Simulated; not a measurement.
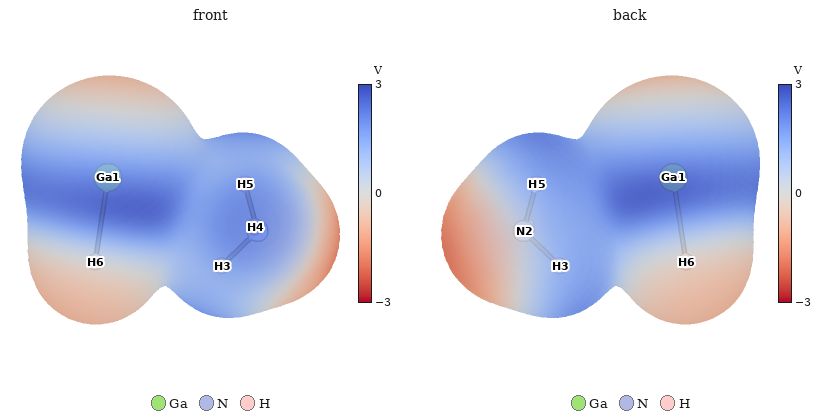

GaH···NH3. The molecular electrostatic potential painted on the density surface at 0.004 e/bohr³, seen from the front and from behind; the colour scale runs from red (negative) to blue (positive).

Not at a stationary point (largest force 0.8 eV/Å).

Level of theory: RKS r2SCAN-D4/def2-SVP.

Input file:

```
crystal:
  periodic: [false, false, false]
  atoms:
    - { symbol: Ga, position_ang: [0.0, 0.0, 0.0] }
    - { symbol: "N", position_ang: [1.3882, 0.0, 1.6155] }
    - { symbol: H, position_ang: [0.5112, -0.2713, 2.1455] }
    - { symbol: H, position_ang: [2.2651, 0.2713, 2.1455] }
    - { symbol: H, position_ang: [1.7585, 0.0, 0.2012] }
    - { symbol: H, position_ang: [-1.3596, 0.0, -0.785] }
basis:
  gaussian: { orbitals: def2-SVP }
hamiltonian:
  xc: r2scan
  dispersion: d4
relax:
  f_tol: 0.15
  max_steps: 25
  restrain:
    - { distance: [1, 4], at: 1.06, k: 30.0 }
    - { distance: [0, 1], at: 3.13, k: 30.0 }
    - { distance: [0, 4], at: 2.77, k: 30.0 }
output:
  orbitals: {}
```

Launched as:

```sh
dft run input.yaml --threads 1 --pin off --max-ram 2048MiB --backend cpu --events-out ev --progress --plain --runs-dir out
```

The fields are those of the run's last geometry, not of the input's.

Which sites attract a positive test charge, and which a negative one?

A positive charge is drawn to the negative regions and a negative charge to the positive ones. The most negative region (about −1.9 V) lies over N2, the most positive (about +2.7 V) over Ga1. N2 is a likely acceptor of a hydrogen bond.

Timing: the r2SCAN-D4/def2-SVP relaxation behind this (6 atoms in its input) took 32 s on one thread of Arm Neoverse V2, with a peak memory of 0.13 GiB. The host was shared, so the time is rough. The program was a development build.
